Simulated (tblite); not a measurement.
**Geometry relaxation, with input and output: C6H9FSi (part 1 of 2)**

C6H9FSi, SMILES CC1=C[SiH2]C(CF)=C1, computed with GFN2-xTB geometry optimisation, gas phase (tblite 0.8.0).

It belongs to a series of runs on one base structure; here: constitutional isomer.

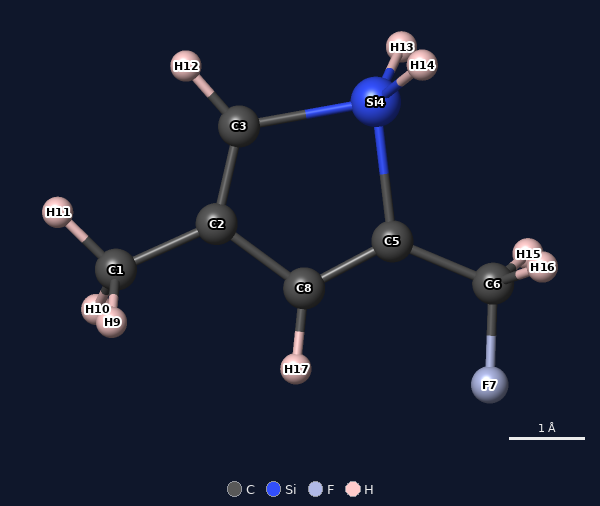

Fig. 1: The input geometry (ball-and-stick view, seen at a tilt; atoms are numbered from 1 in the order of the input). Bond lengths as drawn: C–C 1.34 to 1.48 Å, C–F 1.36 Å, C–H 1.09 to 1.11 Å, C–Si 1.87 to 1.89 Å and H–Si 1.46 to 1.49 Å.

## The input
```
{"job": {"kind": "relax", "xc": "GFN2-xTB", "basis": "xTB"}, "charge": 0, "multiplicity": 1}
C     -2.535400    -0.845000    -0.030100
C     -1.251000    -0.104800     0.018000
C     -1.090600     1.214600     0.213800
Si     0.706500     1.724000     0.207200
C      1.126300    -0.100400    -0.049000
C      2.537300    -0.524000    -0.170200
F      2.634600    -1.866200    -0.365200
C      0.012400    -0.840300    -0.117300
H     -2.591400    -1.598300     0.765300
H     -2.664000    -1.347200    -0.990000
H     -3.396900    -0.165100     0.095900
H     -1.888200     1.943700     0.343600
H      1.074200     2.555900    -0.939500
H      1.173200     2.201600     1.535700
H      3.033300    -0.032000    -1.014300
H      3.097400    -0.288800     0.756900
H      0.015400    -1.915700    -0.270700
```

The first line tells a small driver script what to run in tblite; the rest is the geometry in Å.

Run as:
```bash
OMP_NUM_THREADS=1 python <driver script> task.json out
```

## Output
```
step      E/eV     max force
  0    -648.69882    0.803
  1    -648.72819    0.424
  2    -648.74056    0.406
  3    -648.75576    0.364
  4    -648.76677    0.275
  5    -648.77516    0.207
  6    -648.77966    0.146
  7    -648.78301    0.109
  8    -648.78515    0.117
  9    -648.78640    0.097
 10    -648.78730    0.095
 11    -648.78815    0.094
 12    -648.78914    0.096
 13    -648.79009    0.097
 14    -648.79095    0.080
 15    -648.79177    0.078
 16    -648.79256    0.071
 17    -648.79335    0.069
 18    -648.79410    0.079
 19    -648.79477    0.080
 20    -648.79534    0.064
 21    -648.79581    0.044
 22    -648.79615    0.039
 23    -648.79635    0.029
 24    -648.79648    0.024
 25    -648.79659    0.024
 26    -648.79672    0.032
 27    -648.79685    0.028
 28    -648.79696    0.022
 29    -648.79702    0.014
 30    -648.79705    0.015
 31    -648.79707    0.011
 32    -648.79709    0.006
```

## Trajectory as extended XYZ (Å, eV, eV/Å), 28 of the 33 frames kept, from step=0 to step=32
```
17
Properties=species:S:1:pos:R:3:forces:R:3 step=0 energy=-648.69882
C    -2.5354   -0.8450   -0.0301   -0.7810   0.1450   0.1170
C    -1.2510   -0.1048    0.0180    0.3010   0.2320   0.1870
C    -1.0906    1.2146    0.2138   -0.4540   0.5340   0.0120
Si    0.7065    1.7240    0.2072   -0.0220  -0.0450   0.3720
C     1.1263   -0.1004   -0.0490    0.0220   0.4050  -0.0490
C     2.5373   -0.5240   -0.1702   -0.0610   0.0520   0.3710
F     2.6346   -1.8662   -0.3652    0.2910  -0.6350  -0.1220
C     0.0124   -0.8403   -0.1173    0.2660  -0.0940  -0.0840
H    -2.5914   -1.5983    0.7653    0.1190   0.1070  -0.1990
H    -2.6640   -1.3472   -0.9900    0.1230  -0.0700   0.0500
H    -3.3969   -0.1651    0.0959    0.4170  -0.2060  -0.0130
H    -1.8882    1.9437    0.3436   -0.0540  -0.5300  -0.0700
H     1.0742    2.5559   -0.9395    0.0770   0.0340   0.0950
H     1.1732    2.2016    1.5357   -0.0460  -0.0330  -0.4180
H     3.0333   -0.0320   -1.0143   -0.0080  -0.0040  -0.0420
H     3.0974   -0.2888    0.7569   -0.1320  -0.0740  -0.2440
H     0.0154   -1.9157   -0.2707   -0.0570   0.1840   0.0370
17
Properties=species:S:1:pos:R:3:forces:R:3 step=1 energy=-648.72819
C    -2.5465   -0.8430   -0.0284    0.0080   0.0420  -0.0170
C    -1.2467   -0.1015    0.0207   -0.0270   0.1570   0.1480
C    -1.0971    1.2223    0.2139    0.0050   0.0380  -0.0480
Si    0.7062    1.7234    0.2125   -0.1350   0.0570   0.1730
C     1.1266   -0.0946   -0.0497    0.0360   0.1430  -0.0360
C     2.5364   -0.5233   -0.1649   -0.0380  -0.1620   0.0000
F     2.6388   -1.8752   -0.3669    0.2190  -0.2750  -0.0440
C     0.0162   -0.8417   -0.1185    0.1430   0.1950  -0.0220
H    -2.5897   -1.5968    0.7624    0.0700   0.0530  -0.1140
H    -2.6622   -1.3482   -0.9893    0.0870  -0.0360   0.0680
H    -3.3910   -0.1680    0.0957    0.0520   0.0520   0.0350
H    -1.8890    1.9361    0.3426   -0.3600  -0.2240  -0.0190
H     1.0753    2.5564   -0.9381    0.0610  -0.0030   0.1450
H     1.1726    2.2011    1.5298    0.0010   0.0100  -0.2740
H     3.0332   -0.0320   -1.0149   -0.0530  -0.0680   0.0590
H     3.0956   -0.2899    0.7534   -0.0380  -0.0580  -0.0700
H     0.0146   -1.9130   -0.2702   -0.0310   0.0770   0.0160
17
Properties=species:S:1:pos:R:3:forces:R:3 step=2 energy=-648.74056
C    -2.5493   -0.8416   -0.0283    0.2560   0.0440  -0.0420
C    -1.2461   -0.0976    0.0242   -0.0520  -0.0360   0.0650
C    -1.0987    1.2250    0.2131    0.0130   0.0390  -0.0180
Si    0.7035    1.7243    0.2172   -0.1260   0.0870  -0.0070
C     1.1274   -0.0903   -0.0506    0.1170   0.0400  -0.0220
C     2.5354   -0.5262   -0.1635   -0.0060  -0.2160  -0.1250
F     2.6441   -1.8829   -0.3682    0.1540  -0.0800  -0.0050
C     0.0199   -0.8383   -0.1193   -0.0620   0.1550   0.0020
H    -2.5879   -1.5954    0.7595    0.0510   0.0110  -0.0480
H    -2.6601   -1.3492   -0.9878    0.0760  -0.0190   0.0420
H    -3.3884   -0.1678    0.0963   -0.0680   0.1260   0.0410
H    -1.8961    1.9298    0.3419   -0.3780  -0.1490  -0.0100
H     1.0767    2.5565   -0.9350    0.0490  -0.0160   0.1620
H     1.1724    2.2012    1.5230    0.0450   0.0580  -0.1220
H     3.0322   -0.0334   -1.0139   -0.0560  -0.0960   0.0720
H     3.0943   -0.2913    0.7511   -0.0030  -0.0640  -0.0020
H     0.0138   -1.9109   -0.2697   -0.0100   0.1150   0.0150
17
Properties=species:S:1:pos:R:3:forces:R:3 step=4 energy=-648.76677
C    -2.5441   -0.8348   -0.0293    0.2230   0.0350   0.0060
C    -1.2438   -0.0902    0.0343   -0.0070  -0.1180  -0.1170
C    -1.1067    1.2339    0.2110   -0.1300   0.0130   0.0530
Si    0.6912    1.7306    0.2238   -0.0440  -0.0020  -0.2360
C     1.1336   -0.0810   -0.0538    0.0690  -0.1460   0.0050
C     2.5345   -0.5441   -0.1662    0.0510  -0.0720  -0.0890
F     2.6639   -1.9036   -0.3713   -0.0270   0.1540   0.0340
C     0.0240   -0.8231   -0.1203   -0.1960  -0.0300   0.0470
H    -2.5806   -1.5922    0.7512    0.0290  -0.0350   0.0730
H    -2.6504   -1.3521   -0.9830    0.0660   0.0500  -0.0250
H    -3.3848   -0.1613    0.0996   -0.0380   0.0690   0.0010
H    -1.9333    1.9060    0.3397   -0.2410  -0.0470  -0.0060
H     1.0831    2.5564   -0.9187    0.0480   0.0550   0.0460
H     1.1760    2.2064    1.5041    0.1200   0.1500   0.1970
H     3.0275   -0.0424   -1.0090    0.0300  -0.1050  -0.0470
H     3.0912   -0.2992    0.7456    0.0300  -0.1060   0.0540
H     0.0117   -1.8973   -0.2677    0.0170   0.1360   0.0040
17
Properties=species:S:1:pos:R:3:forces:R:3 step=5 energy=-648.77516
C    -2.5381   -0.8310   -0.0293    0.0150  -0.0290   0.0300
C    -1.2425   -0.0887    0.0359    0.0050   0.0180  -0.1200
C    -1.1136    1.2376    0.2113   -0.1340  -0.0360   0.0490
Si    0.6850    1.7329    0.2215    0.0090  -0.0440  -0.0940
C     1.1369   -0.0804   -0.0551   -0.0690  -0.1400   0.0130
C     2.5354   -0.5529   -0.1687    0.0480   0.0540   0.0000
F     2.6718   -1.9093   -0.3719   -0.0790   0.1050   0.0210
C     0.0222   -0.8173   -0.1197   -0.0370  -0.0140   0.0480
H    -2.5768   -1.5915    0.7492    0.0290  -0.0130   0.0770
H    -2.6447   -1.3521   -0.9816    0.0620   0.0770  -0.0290
H    -3.3834   -0.1574    0.1009    0.0510  -0.0070  -0.0220
H    -1.9545    1.8946    0.3386   -0.1480  -0.0280  -0.0060
H     1.0869    2.5578   -0.9109    0.0580   0.1070  -0.0490
H     1.1803    2.2121    1.5006    0.0830   0.1170   0.1490
H     3.0264   -0.0485   -1.0084    0.0740  -0.0840  -0.1030
H     3.0905   -0.3051    0.7443    0.0330  -0.1090   0.0450
H     0.0112   -1.8886   -0.2668    0.0030   0.0240  -0.0090
17
Properties=species:S:1:pos:R:3:forces:R:3 step=6 energy=-648.77966
C    -2.5350   -0.8298   -0.0288   -0.0740  -0.0530   0.0300
C    -1.2419   -0.0872    0.0346   -0.0320   0.0110  -0.0840
C    -1.1192    1.2384    0.2123   -0.0870   0.0420   0.0420
Si    0.6821    1.7332    0.2189    0.0310  -0.0350   0.0390
C     1.1370   -0.0827   -0.0555    0.0110   0.0070   0.0230
C     2.5367   -0.5562   -0.1699    0.0030   0.1060   0.0410
F     2.6741   -1.9104   -0.3719   -0.0890   0.0280   0.0050
C     0.0210   -0.8144   -0.1185   -0.0340  -0.0970   0.0190
H    -2.5744   -1.5914    0.7497    0.0310   0.0050   0.0630
H    -2.6407   -1.3507   -0.9813    0.0510   0.0730  -0.0290
H    -3.3818   -0.1556    0.1011    0.0830  -0.0420  -0.0270
H    -1.9678    1.8885    0.3380   -0.0760  -0.0380  -0.0090
H     1.0900    2.5605   -0.9081    0.0540   0.1130  -0.0730
H     1.1839    2.2170    1.5014    0.0330   0.0680   0.0450
H     3.0272   -0.0531   -1.0099    0.0790  -0.0620  -0.1060
H     3.0908   -0.3100    0.7445    0.0320  -0.0890   0.0340
H     0.0109   -1.8840   -0.2665   -0.0150  -0.0360  -0.0110
17
Properties=species:S:1:pos:R:3:forces:R:3 step=7 energy=-648.78301
C    -2.5335   -0.8302   -0.0280   -0.0930  -0.0540   0.0150
C    -1.2424   -0.0862    0.0319   -0.0310   0.0200  -0.0210
C    -1.1244    1.2394    0.2138   -0.0180   0.0470   0.0180
Si    0.6807    1.7329    0.2177    0.0300   0.0140   0.1020
C     1.1375   -0.0843   -0.0553   -0.0480   0.0580   0.0220
C     2.5377   -0.5565   -0.1704   -0.0030   0.0920   0.0400
F     2.6738   -1.9100   -0.3716   -0.0920  -0.0250  -0.0060
C     0.0190   -0.8143   -0.1172    0.0630  -0.0230  -0.0010
H    -2.5721   -1.5913    0.7514    0.0300   0.0120   0.0440
H    -2.6370   -1.3482   -0.9818    0.0320   0.0450  -0.0300
H    -3.3794   -0.1550    0.1008    0.0670  -0.0480  -0.0210
H    -1.9788    1.8838    0.3374   -0.0280  -0.0390  -0.0080
H     1.0931    2.5647   -0.9075    0.0340   0.0800  -0.0440
H     1.1871    2.2218    1.5031   -0.0080   0.0260  -0.0440
H     3.0293   -0.0576   -1.0131    0.0640  -0.0440  -0.0710
H     3.0917   -0.3152    0.7455    0.0320  -0.0570   0.0190
H     0.0104   -1.8818   -0.2666   -0.0290  -0.1030  -0.0140
17
Properties=species:S:1:pos:R:3:forces:R:3 step=8 energy=-648.78515
C    -2.5335   -0.8315   -0.0272   -0.0430  -0.0380  -0.0030
C    -1.2434   -0.0855    0.0296   -0.0010   0.0420   0.0350
C    -1.1279    1.2406    0.2151    0.0320  -0.0010  -0.0080
Si    0.6804    1.7332    0.2182    0.0060   0.0610   0.0860
C     1.1366   -0.0848   -0.0546    0.0190   0.1140   0.0200
C     2.5385   -0.5550   -0.1703   -0.0210   0.0410   0.0180
F     2.6714   -1.9096   -0.3715   -0.0910  -0.0340  -0.0080
C     0.0188   -0.8144   -0.1163    0.0210  -0.0450  -0.0240
H    -2.5702   -1.5912    0.7536    0.0240   0.0090   0.0250
H    -2.6340   -1.3456   -0.9829    0.0130   0.0110  -0.0300
H    -3.3769   -0.1553    0.1002    0.0200  -0.0330  -0.0090
H    -1.9865    1.8805    0.3369   -0.0010  -0.0310  -0.0050
H     1.0958    2.5688   -0.9080    0.0110   0.0350   0.0070
H     1.1891    2.2256    1.5039   -0.0250   0.0080  -0.0760
H     3.0320   -0.0615   -1.0165    0.0380  -0.0320  -0.0230
H     3.0931   -0.3197    0.7468    0.0280  -0.0270   0.0030
H     0.0096   -1.8825   -0.2669   -0.0300  -0.0800  -0.0080
17
Properties=species:S:1:pos:R:3:forces:R:3 step=9 energy=-648.78640
C    -2.5339   -0.8329   -0.0269    0.0230  -0.0040  -0.0120
C    -1.2439   -0.0843    0.0288    0.0130  -0.0400   0.0470
C    -1.1295    1.2410    0.2158    0.0410   0.0290  -0.0100
Si    0.6802    1.7345    0.2197   -0.0180   0.0750   0.0300
C     1.1366   -0.0831   -0.0539   -0.0290   0.0540   0.0090
C     2.5386   -0.5536   -0.1701   -0.0090  -0.0070  -0.0040
F     2.6682   -1.9097   -0.3714   -0.0950  -0.0170  -0.0040
C     0.0187   -0.8154   -0.1162    0.0570   0.0310  -0.0210
H    -2.5686   -1.5910    0.7555    0.0180   0.0040   0.0090
H    -2.6320   -1.3439   -0.9841    0.0020  -0.0110  -0.0240
H    -3.3753   -0.1560    0.0996   -0.0200  -0.0190   0.0000
H    -1.9912    1.8779    0.3365    0.0270  -0.0290  -0.0050
H     1.0975    2.5720   -0.9080   -0.0060   0.0060   0.0410
H     1.1900    2.2282    1.5032   -0.0210   0.0120  -0.0570
H     3.0343   -0.0645   -1.0189    0.0170  -0.0270   0.0150
H     3.0945   -0.3230    0.7477    0.0220  -0.0100  -0.0110
H     0.0086   -1.8841   -0.2673   -0.0220  -0.0480  -0.0040
17
Properties=species:S:1:pos:R:3:forces:R:3 step=11 energy=-648.78815
C    -2.5331   -0.8346   -0.0271    0.0630   0.0220  -0.0080
C    -1.2430   -0.0842    0.0304    0.0370  -0.0400   0.0200
C    -1.1297    1.2421    0.2160    0.0100  -0.0250  -0.0080
Si    0.6785    1.7399    0.2223   -0.0370   0.0160  -0.0600
C     1.1360   -0.0783   -0.0526    0.0110  -0.0140  -0.0080
C     2.5381   -0.5526   -0.1699   -0.0100  -0.0380  -0.0140
F     2.6591   -1.9108   -0.3716   -0.0930   0.0100   0.0040
C     0.0209   -0.8154   -0.1171    0.0050   0.0280   0.0000
H    -2.5655   -1.5905    0.7579    0.0080  -0.0030  -0.0200
H    -2.6292   -1.3426   -0.9865    0.0020  -0.0220   0.0080
H    -3.3743   -0.1579    0.0990   -0.0310  -0.0140   0.0030
H    -1.9959    1.8729    0.3358    0.0340  -0.0050   0.0000
H     1.0994    2.5762   -0.9054   -0.0140   0.0030   0.0420
H     1.1902    2.2325    1.4998    0.0030   0.0400   0.0240
H     3.0379   -0.0697   -1.0207   -0.0050  -0.0170   0.0390
H     3.0972   -0.3276    0.7478    0.0070   0.0000  -0.0260
H     0.0065   -1.8872   -0.2677    0.0120   0.0600   0.0060
17
Properties=species:S:1:pos:R:3:forces:R:3 step=12 energy=-648.78914
C    -2.5312   -0.8350   -0.0274    0.0370   0.0170   0.0000
C    -1.2413   -0.0849    0.0323    0.0230  -0.0200  -0.0120
C    -1.1294    1.2421    0.2158   -0.0140  -0.0360  -0.0010
Si    0.6764    1.7436    0.2226   -0.0180  -0.0340  -0.0580
C     1.1361   -0.0753   -0.0521    0.0210  -0.0310  -0.0140
C     2.5373   -0.5531   -0.1700   -0.0090  -0.0310  -0.0050
F     2.6511   -1.9116   -0.3717   -0.0830   0.0010   0.0050
C     0.0225   -0.8148   -0.1179   -0.0080   0.0240   0.0180
H    -2.5635   -1.5903    0.7586    0.0040  -0.0070  -0.0340
H    -2.6276   -1.3425   -0.9878    0.0110  -0.0180   0.0290
H    -3.3744   -0.1596    0.0987   -0.0070  -0.0200   0.0000
H    -1.9976    1.8697    0.3354    0.0280   0.0090   0.0030
H     1.1001    2.5787   -0.9026   -0.0100   0.0210   0.0140
H     1.1903    2.2360    1.4979    0.0060   0.0460   0.0480
H     3.0398   -0.0732   -1.0207   -0.0100  -0.0090   0.0290
H     3.0990   -0.3302    0.7469   -0.0030  -0.0030  -0.0260
H     0.0055   -1.8874   -0.2678    0.0330   0.0900   0.0070
17
Properties=species:S:1:pos:R:3:forces:R:3 step=13 energy=-648.79009
C    -2.5289   -0.8353   -0.0277    0.0010   0.0040   0.0070
C    -1.2393   -0.0856    0.0338   -0.0080  -0.0110  -0.0390
C    -1.1294    1.2413    0.2155   -0.0270  -0.0100   0.0070
Si    0.6741    1.7468    0.2221    0.0160  -0.0630  -0.0220
C     1.1367   -0.0727   -0.0519    0.0170  -0.0260  -0.0150
C     2.5363   -0.5539   -0.1702   -0.0070  -0.0200   0.0030
F     2.6412   -1.9126   -0.3718   -0.0630  -0.0200   0.0040
C     0.0241   -0.8138   -0.1182   -0.0050   0.0280   0.0310
H    -2.5613   -1.5901    0.7587    0.0030  -0.0150  -0.0380
H    -2.6256   -1.3427   -0.9885    0.0190  -0.0150   0.0400
H    -3.3746   -0.1618    0.0984    0.0180  -0.0220  -0.0020
H    -1.9989    1.8665    0.3349    0.0200   0.0200   0.0050
H     1.1006    2.5818   -0.8997   -0.0070   0.0370  -0.0160
H     1.1904    2.2405    1.4969   -0.0030   0.0390   0.0400
H     3.0417   -0.0771   -1.0202   -0.0120  -0.0020   0.0120
H     3.1007   -0.3331    0.7457   -0.0110  -0.0070  -0.0190
H     0.0050   -1.8862   -0.2678    0.0500   0.0830   0.0040
17
Properties=species:S:1:pos:R:3:forces:R:3 step=14 energy=-648.79095
C    -2.5266   -0.8356   -0.0279   -0.0300  -0.0150   0.0080
C    -1.2377   -0.0865    0.0346   -0.0320   0.0170  -0.0470
C    -1.1298    1.2403    0.2155   -0.0200   0.0110   0.0110
Si    0.6724    1.7487    0.2215    0.0470  -0.0570   0.0200
C     1.1374   -0.0705   -0.0518    0.0110  -0.0020  -0.0110
C     2.5353   -0.5551   -0.1703   -0.0050  -0.0130   0.0060
F     2.6305   -1.9138   -0.3717   -0.0380  -0.0400   0.0020
C     0.0255   -0.8123   -0.1180   -0.0020   0.0260   0.0320
H    -2.5591   -1.5904    0.7582    0.0030  -0.0260  -0.0310
H    -2.6233   -1.3432   -0.9885    0.0220  -0.0180   0.0350
H    -3.3744   -0.1643    0.0980    0.0330  -0.0160  -0.0030
H    -1.9998    1.8640    0.3346    0.0060   0.0310   0.0070
H     1.1010    2.5856   -0.8972   -0.0080   0.0410  -0.0310
H     1.1904    2.2455    1.4965   -0.0180   0.0230   0.0150
H     3.0433   -0.0808   -1.0197   -0.0130   0.0020  -0.0070
H     3.1023   -0.3360    0.7442   -0.0160  -0.0140  -0.0070
H     0.0056   -1.8837   -0.2678    0.0610   0.0510   0.0010
17
Properties=species:S:1:pos:R:3:forces:R:3 step=15 energy=-648.79177
C    -2.5248   -0.8362   -0.0280   -0.0390  -0.0280   0.0050
C    -1.2368   -0.0870    0.0343   -0.0420   0.0360  -0.0370
C    -1.1304    1.2395    0.2156   -0.0020   0.0360   0.0110
Si    0.6717    1.7496    0.2211    0.0600  -0.0220   0.0450
C     1.1384   -0.0685   -0.0520    0.0020   0.0220  -0.0020
C     2.5342   -0.5566   -0.1705   -0.0040  -0.0120   0.0030
F     2.6196   -1.9156   -0.3716   -0.0120  -0.0490   0.0000
C     0.0266   -0.8103   -0.1171    0.0000   0.0240   0.0220
H    -2.5570   -1.5912    0.7572    0.0040  -0.0380  -0.0140
H    -2.6208   -1.3440   -0.9879    0.0200  -0.0260   0.0150
H    -3.3737   -0.1668    0.0977    0.0290  -0.0040  -0.0010
H    -2.0004    1.8624    0.3345   -0.0040   0.0390   0.0080
H     1.1012    2.5899   -0.8954   -0.0140   0.0310  -0.0280
H     1.1899    2.2506    1.4965   -0.0310   0.0060  -0.0100
H     3.0446   -0.0842   -1.0192   -0.0130  -0.0020  -0.0210
H     3.1034   -0.3390    0.7427   -0.0170  -0.0220   0.0060
H     0.0074   -1.8804   -0.2677    0.0630   0.0080  -0.0020
17
Properties=species:S:1:pos:R:3:forces:R:3 step=17 energy=-648.79335
C    -2.5228   -0.8388   -0.0280   -0.0010  -0.0240  -0.0060
C    -1.2372   -0.0858    0.0322   -0.0110   0.0430   0.0140
C    -1.1310    1.2401    0.2163    0.0250   0.0510   0.0020
Si    0.6735    1.7509    0.2220    0.0170   0.0640   0.0210
C     1.1402   -0.0639   -0.0522   -0.0110   0.0310   0.0160
C     2.5321   -0.5606   -0.1710   -0.0030  -0.0170  -0.0100
F     2.5991   -1.9213   -0.3713    0.0320  -0.0190   0.0000
C     0.0284   -0.8052   -0.1146   -0.0050   0.0090  -0.0170
H    -2.5531   -1.5953    0.7547    0.0080  -0.0400   0.0190
H    -2.6154   -1.3477   -0.9863    0.0040  -0.0360  -0.0310
H    -3.3716   -0.1713    0.0970   -0.0080   0.0120   0.0030
H    -2.0014    1.8625    0.3349   -0.0040   0.0470   0.0080
H     1.1001    2.5988   -0.8933   -0.0270  -0.0050   0.0020
H     1.1873    2.2602    1.4964   -0.0310  -0.0090  -0.0130
H     3.0457   -0.0909   -1.0195   -0.0150  -0.0280  -0.0290
H     3.1044   -0.3458    0.7404   -0.0130  -0.0410   0.0200
H     0.0147   -1.8738   -0.2677    0.0440  -0.0390   0.0000
```

The GFN2-xTB geometry optimisation behind this (17 atoms in its input) needed 0.66 s of wall time on one thread of Intel Xeon at 2.5 GHz, with a peak memory of 0.18 GiB. The host was shared, so the time is rough.
